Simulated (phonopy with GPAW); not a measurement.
# How the atoms of Mo₂N vibrate

A single layer of Mo₂N with a hexagonal cell, 2.7 Å from its lowest to its highest nuclei. The arrows show how the atoms move in three of the vibrations at the zone centre; half a period later all arrows turn round. Modes computed with LDA in GPAW and phonopy by finite displacements in a 1 × 1 × 1 supercell (18 × 18 × 1 k-points for the unit cell).

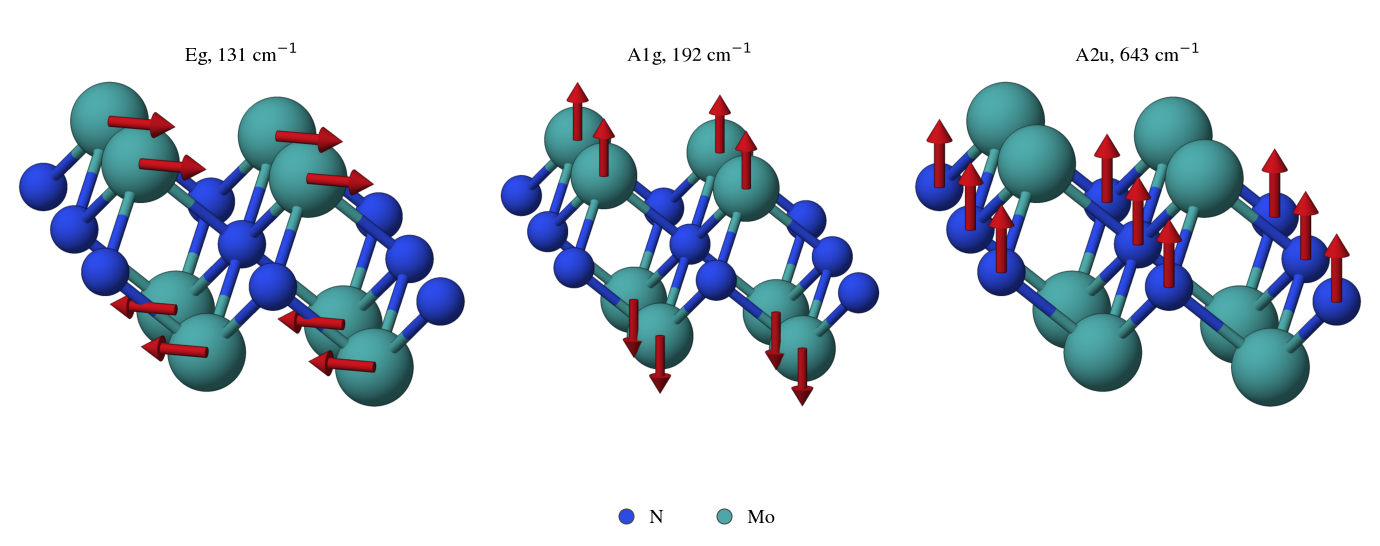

- The Eg mode at 131 cm⁻¹ is twofold, so the motion can also point elsewhere; in it only Mo atoms move.
- The A1g mode at 192 cm⁻¹: only Mo atoms move.
- The A2u mode at 643 cm⁻¹: N has 93 % of the kinetic energy.

Measured cost: 11 min on 2 MPI ranks of Arm Neoverse V2, shared host (GPAW, forces on displaced supercells, LDA, Mo2N, 3 atoms, k-mesh 18×18×1, supercell 1×1×1).
